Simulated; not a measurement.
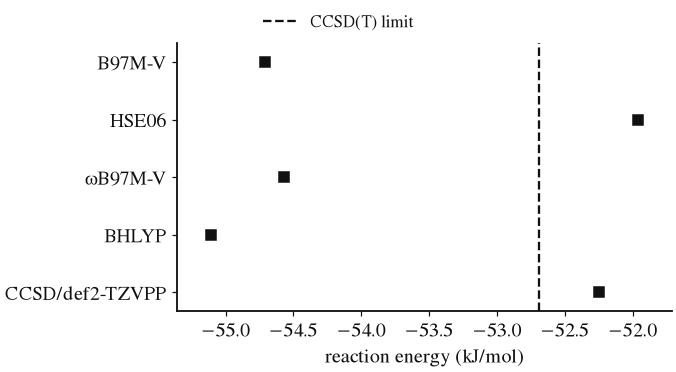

Electronic reaction energy of AlSbH₃F ([F][AlH][SbH2]) + CH₆GeS (C[S][GeH3]) → CH₄AlFS (C[S][AlH][F]) + GeSbH₅ ([GeH3][SbH2]) (SMILES in brackets) at several levels (functionals in def2-TZVPP unless a basis is named), isolated molecules at PBE0-D4 triple-zeta geometries, minima by their frequencies, no zero-point or thermal terms. The line is frozen-core CCSD(T) at the basis limit (MP2 extrapolated from triple and quadruple zeta, plus CCSD(T) less MP2 in a smaller set). No dispersion term is added to HSE06 and BHLYP. The distance of CCSD/def2-TZVPP to the limit includes basis error. Core potentials past Kr.

Question: Which level comes closest to the line (CCSD(T) limit), and which misses most?

Answer: Closest CCSD/def2-TZVPP (−52.2 kJ/mol), against −52.7 kJ/mol; farthest BHLYP (−55.1 kJ/mol).

Question: What do zero-point energy and temperature add?

Answer: Zero-point change 1.0 kJ/mol; at 298.15 K and 1 bar the CCSD(T) limit plus thermal terms gives an enthalpy of reaction of −51.9 and a free energy of −50.4 kJ/mol (harmonic PBE0-D4 modes, ideal gas).

Note: no scalar relativity up to krypton; outer-core shells are correlated without core-valence functions, which makes the correlated values less sure; spin-orbit coupling is left out, and with Sb it can shift these values; one conformer of each flexible molecule.
